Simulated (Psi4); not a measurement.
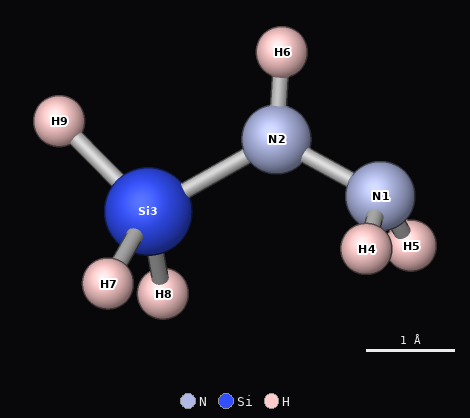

**Figure 1.** The structure as given in the input (ball-and-stick view, seen at a tilt; atoms are numbered from 1 in the order of the input). Bond lengths as drawn: H–N 1.00 to 1.01 Å, H–Si 1.49 Å, N–N 1.41 Å and N–Si 1.71 Å.

Single-point calculation of SiN2H6

The run: single-point calculation of SiN2H6, multiplicity 3, SMILES NN[SiH3]. Method and program: PBE/cc-pVDZ, UKS (Psi4 1.11).

The geometry is that of the parent species in another charge or spin state. The geometry comes from this level: PBE0-D4/def2-TZVP.

Input (h6n2si.py)
```python
import psi4

psi4.set_memory(1600000000)
psi4.set_num_threads(1)
psi4.core.set_output_file('run.log', False)

geom = psi4.geometry("""
0 3
N     -0.558800     0.925000    -1.203100
N     -0.285500     0.708200     0.159700
Si     0.408400    -0.736600     0.767500
H      0.267900     0.761300    -1.767500
H     -1.290500     0.297600    -1.515600
H     -0.377500     1.549300     0.701800
H      1.729200    -1.040000     0.139600
H     -0.469800    -1.907300     0.484500
H      0.576500    -0.557300     2.233000
symmetry c1
""")

psi4.set_options({
    'basis': 'cc-pVDZ',
    'reference': 'uks',
    'puream': True,
    'scf_type': 'pk',
    'dft_radial_points': 99,
    'dft_spherical_points': 590,
    'maxiter': 100,
})

E = psi4.energy('pbe', molecule=geom)
print(f'pbe energy: {E:.10f} Eh')
for k, v in sorted(psi4.core.scalar_variables().items()):
    print(f'{k:45s} {v:18.10f}')
```

Command:
```bash
python h6n2si.py
```

Output
```
=> Loading Basis Set <=

    Name: CC-PVDZ
    Role: ORBITAL
    Keyword: BASIS

         ---------------------------------------------------------
                                   SCF
                              UKS Reference
                        1 Threads,   1525 MiB Core
         ---------------------------------------------------------

  ==> Geometry <==

    Molecular point group: c1
    Full point group: C1

    Geometry (in Angstrom), charge = 0, multiplicity = 3:

       Center              X                  Y                   Z               Mass
    ------------   -----------------  -----------------  -----------------  -----------------
         N           -0.559480179704     0.903097670838    -1.318196549990    14.003074004430
         N           -0.286180179704     0.686297670838     0.044603450010    14.003074004430
         SI           0.407719820296    -0.758502329162     0.652403450010    27.976926534650
         H            0.267219820296     0.739397670838    -1.882596549990     1.007825032230
         H           -1.291180179704     0.275697670838    -1.630696549990     1.007825032230
         H           -0.378180179704     1.527397670838     0.586703450010     1.007825032230
         H            1.728519820296    -1.061902329162     0.024503450010     1.007825032230
         H           -0.470480179704    -1.929202329162     0.369403450010     1.007825032230
         H            0.575819820296    -0.579202329162     2.117903450010     1.007825032230

  Running in c1 symmetry.

  Rotational constants: A =      1.03548  B =      0.18037  C =      0.16652 [cm^-1]
  Rotational constants: A =  31042.90998  B =   5407.44980  C =   4992.13332 [MHz]
  Nuclear repulsion =  117.177655488992045

  Charge       = 0
  Multiplicity = 3
  Electrons    = 34
  Nalpha       = 18
  Nbeta        = 16

  ==> Algorithm <==

  SCF Algorithm Type is PK.
  DIIS enabled.
  MOM disabled.
  Fractional occupation disabled.
  Guess Type is SAD.
  Energy threshold   = 1.00e-06
  Density threshold  = 1.00e-06
  Integral threshold = 1.00e-12

  ==> Primary Basis <==

  Basis Set: CC-PVDZ
    Blend: CC-PVDZ
    Number of shells: 38
    Number of basis functions: 76
    Number of Cartesian functions: 79
    Spherical Harmonics?: true
    Max angular momentum: 2

  ==> DFT Potential <==

   => LibXC <=

    Version 7.1.2

   => Composite Functional: PBE <=

    PBE GGA Exchange-Correlation Functional

    Deriv               =              1
    GGA                 =           TRUE
    Meta                =          FALSE

    Exchange Hybrid     =          FALSE
    MP2 Hybrid          =          FALSE

   => Exchange Functionals <=

    1.0000     XC_GGA_X_PBE

   => Correlation Functionals <=

    1.0000     XC_GGA_C_PBE

   => LibXC Density Thresholds  <==

    XC_GGA_C_PBE:  1.00E-12
    XC_GGA_X_PBE:  1.00E-15

   => Molecular Quadrature <=

    Radial Scheme          =       TREUTLER
    Pruning Scheme         =           NONE
    Nuclear Scheme         =       TREUTLER

    Blocking Scheme        =         OCTREE
    BS radius alpha        =              1
    Pruning alpha          =              1
    Radial Points          =             99
    Spherical Points       =            590
    Total Points           =         499007
    Total Blocks           =           3561
    Max Points             =            256
    Max Functions          =             76
    Weights Tolerance      =       1.00E-15

  ==> Integral Setup <==

  Using in-core PK algorithm.
   Calculation information:
      Number of atoms:                   9
      Number of AO shells:              38
      Number of primitives:            124
      Number of atomic orbitals:        79
      Number of basis functions:        76

      Integral cutoff                 1.00e-12
      Number of threads:                 1

  Performing in-core PK
  Using 8564402 doubles for integral storage.
  We computed 273504 shell quartets total.
  Whereas there are 274911 unique shell quartets.

  ==> DiskJK: Disk-Based J/K Matrices <==

    J tasked:                  Yes
    K tasked:                   No
    wK tasked:                  No
    Memory [MiB]:              254
    Schwarz Cutoff:          1E-12

  Cached 50.0% of DFT collocation blocks in 0.485 [GiB].

  Minimum eigenvalue in the overlap matrix is 9.6920121800E-03.
  Reciprocal condition number of the overlap matrix is 2.0011121102E-03.
    Using symmetric orthogonalization.

  ==> Pre-Iterations <==

  SCF Guess: Superposition of Atomic Densities via on-the-fly atomic UHF (no occupation information).

   -------------------------
    Irrep   Nso     Nmo
   -------------------------
     A         76      76
   -------------------------
    Total      76      76
   -------------------------

  ==> Iterations <==

                        Total Energy        Delta E     RMS |[F,P]|

   @UKS iter SAD:  -401.92400632079472   -4.01924e+02   0.00000e+00
   @UKS iter   1:  -401.79873470085653    1.25272e-01   9.43811e-03 DIIS/ADIIS
   @UKS iter   2:  -401.18298051931561    6.15754e-01   1.65394e-02 DIIS/ADIIS
   @UKS iter   3:  -401.90489163697316   -7.21911e-01   5.96871e-03 DIIS/ADIIS
   @UKS iter   4:  -401.89857654184749    6.31510e-03   6.67671e-03 DIIS/ADIIS
   @UKS iter   5:  -402.03812413635319   -1.39548e-01   3.28449e-03 DIIS/ADIIS
   @UKS iter   6:  -402.05285286912078   -1.47287e-02   1.95749e-03 DIIS/ADIIS
   @UKS iter   7:  -402.06495945258695   -1.21066e-02   1.29902e-03 DIIS/ADIIS
   @UKS iter   8:  -402.06949678448302   -4.53733e-03   5.48449e-04 DIIS/ADIIS
   @UKS iter   9:  -402.07053324969803   -1.03647e-03   1.38271e-04 DIIS/ADIIS
   @UKS iter  10:  -402.07061897981924   -8.57301e-05   3.55550e-05 DIIS
   @UKS iter  11:  -402.07062624972008   -7.26990e-06   1.55183e-05 DIIS
   @UKS iter  12:  -402.07062732922105   -1.07950e-06   1.09134e-05 DIIS
   @UKS iter  13:  -402.07062783585627   -5.06635e-07   5.45593e-06 DIIS
   @UKS iter  14:  -402.07062800240209   -1.66546e-07   1.95283e-06 DIIS
   @UKS iter  15:  -402.07062801921069   -1.68086e-08   3.53500e-07 DIIS
  Energy and wave function converged.

  ==> Post-Iterations <==

   Electrons on quadrature grid:
      Nalpha   =   18.0000010935 ; deviation = 1.093e-06
      Nbeta    =   16.0000004037 ; deviation = 4.037e-07
      Ntotal   =   34.0000014972 ; deviation = 1.497e-06

   @Spin Contamination Metric:   3.409433000E-03
   @S^2 Expected:                2.000000000E+00
   @S^2 Observed:                2.003409433E+00
   @S   Expected:                1.000000000E+00
   @S   Observed:                1.000000000E+00

    Orbital Energies [Eh]
    ---------------------

    Alpha Occupied:

       1A    -65.427565     2A    -14.107370     3A    -14.044007
       4A     -5.061083     5A     -3.473458     6A     -3.472222
       7A     -3.470746     8A     -0.946684     9A     -0.740772
      10A     -0.541161    11A     -0.502419    12A     -0.495790
      13A     -0.412072    14A     -0.343283    15A     -0.305909
      16A     -0.286661    17A     -0.239172    18A     -0.029500

    Alpha Virtual:

      19A      0.004743    20A      0.030944    21A      0.038286
      22A      0.057397    23A      0.068850    24A      0.078289
      25A      0.114875    26A      0.239893    27A      0.254218
      28A      0.293834    29A      0.322125    30A      0.330863
      31A      0.336497    32A      0.388794    33A      0.417698
      34A      0.478621    35A      0.496056    36A      0.507258
      37A      0.532952    38A      0.659206    39A      0.695130
      40A      0.713751    41A      0.738240    42A      0.782934
      43A      0.808260    44A      0.824050    45A      0.875730
      46A      0.886777    47A      1.014724    48A      1.093746
      49A      1.131878    50A      1.173017    51A      1.199205
      52A      1.356681    53A      1.391671    54A      1.465606
      55A      1.481563    56A      1.501608    57A      1.559844
      58A      1.621806    59A      1.670708    60A      1.705311
      61A      1.726230    62A      1.791896    63A      1.837328
      64A      1.852530    65A      1.913523    66A      1.919688
      67A      1.984412    68A      2.008293    69A      2.079260
      70A      2.154757    71A      2.425893    72A      2.472579
      73A      2.528410    74A      2.736772    75A      2.783813
      76A      2.832409

    Beta Occupied:

       1A    -65.426994     2A    -14.090424     3A    -14.043148
       4A     -5.060349     5A     -3.472218     6A     -3.471722
       7A     -3.469712     8A     -0.925259     9A     -0.719214
      10A     -0.525620    11A     -0.487380    12A     -0.479004
      13A     -0.393091    14A     -0.310244    15A     -0.296239
      16A     -0.234584

    Beta Virtual:

      17A     -0.229488    18A      0.003331    19A      0.019918
      20A      0.051355    21A      0.051402    22A      0.079981
      23A      0.084487    24A      0.091559    25A      0.131155
      26A      0.249271    27A      0.261797    28A      0.314356
      29A      0.345999    30A      0.354844    31A      0.357998
      32A      0.397944    33A      0.431715    34A      0.493077
      35A      0.509733    36A      0.521959    37A      0.551693
      38A      0.676667    39A      0.717627    40A      0.744978
      41A      0.749350    42A      0.804847    43A      0.827699
      44A      0.837189    45A      0.894796    46A      0.900877
      47A      1.030935    48A      1.104250    49A      1.165791
      50A      1.186542    51A      1.223344    52A      1.373237
      53A      1.411425    54A      1.487441    55A      1.498000
      56A      1.516620    57A      1.576673    58A      1.638181
      59A      1.686107    60A      1.724677    61A      1.751370
      62A      1.806076    63A      1.851461    64A      1.872381
      65A      1.928580    66A      1.936824    67A      1.993973
      68A      2.047381    69A      2.123324    70A      2.167444
      71A      2.450002    72A      2.483393    73A      2.556606
      74A      2.748009    75A      2.802971    76A      2.841761

    Final Occupation by Irrep:
              A
    DOCC [    16 ]
    SOCC [     2 ]
    NA   [    18 ]
    NB   [    16 ]

  @UKS Final Energy:  -402.07062801921069

   => Energetics <=

    Nuclear Repulsion Energy =            117.1776554889920448
    One-Electron Energy =                -785.1519528787159743
    Two-Electron Energy =                 302.5241955382610968
    DFT Exchange-Correlation Energy =     -36.6205261677478759
    Empirical Dispersion Energy =           0.0000000000000000
    VV10 Nonlocal Energy =                  0.0000000000000000
    Total Energy =                       -402.0706280192106874

  UHF NO Occupations:
  HONO-2 :   16  A 1.9993104
  HONO-1 :   17  A 1.0000000
  HONO-0 :   18  A 1.0000000
  LUNO+0 :   19  A 0.0006896
  LUNO+1 :   20  A 0.0004371
  LUNO+2 :   21  A 0.0002388
  LUNO+3 :   22  A 0.0001522

Computation Completed

Properties will be evaluated at   0.000000,   0.000000,   0.000000 [a0]

Properties computed using the SCF density matrix

 Multipole Moments:

 ------------------------------------------------------------------------------------
     Multipole            Electronic (a.u.)      Nuclear  (a.u.)        Total (a.u.)
 ------------------------------------------------------------------------------------

 L = 1.  Multiply by 2.5417464519 to convert [e a0] to [Debye]
 Dipole X            :         -0.7169142            0.4160684           -0.3008458
 Dipole Y            :          1.3756030           -0.9846970            0.3909061
 Dipole Z            :         -0.2668739           -0.3709205           -0.6377944
 Magnitude           :                                                    0.8062862

 ------------------------------------------------------------------------------------

	total time  =         34 seconds =       0.57 minutes
```

Standard output
```
pbe energy: -402.0706280192 Eh
CURRENT ENERGY                                   -402.0706280192
CURRENT REFERENCE ENERGY                         -402.0706280192
DD SOLVATION ENERGY                                 0.0000000000
DFT FUNCTIONAL TOTAL ENERGY                      -402.0706280192
DFT TOTAL ENERGY                                 -402.0706280192
DFT VV10 ENERGY                                     0.0000000000
DFT XC ENERGY                                     -36.6205261677
GRID ELECTRONS ALPHA                               18.0000010935
GRID ELECTRONS BETA                                16.0000004037
GRID ELECTRONS TOTAL                               34.0000014972
NUCLEAR REPULSION ENERGY                          117.1776554890
ONE-ELECTRON ENERGY                              -785.1519528787
PCM POLARIZATION ENERGY                             0.0000000000
PE ENERGY                                           0.0000000000
SCF ITERATION ENERGY                             -402.0706280192
SCF ITERATIONS                                     15.0000000000
SCF TOTAL ENERGY                                 -402.0706280192
TWO-ELECTRON ENERGY                               302.5241955383
XC GRID RADIAL POINTS                              99.0000000000
XC GRID SPHERICAL POINTS                          590.0000000000
XC GRID TOTAL POINTS                           499007.0000000000
```

Summary

| quantity | value |
| --- | --- |
| outcome | converged |
| total energy | −402.070628 hartree |
| basis functions | 76 |
| ⟨S²⟩ | 2.003 |
| dipole moment | 2.05 D |
| hardware | 1 thread of Intel Xeon (Sapphire Rapids), 16 GiB of memory available, shared host |
| wall time | 36 s |
| peak memory | 0.9 GiB |
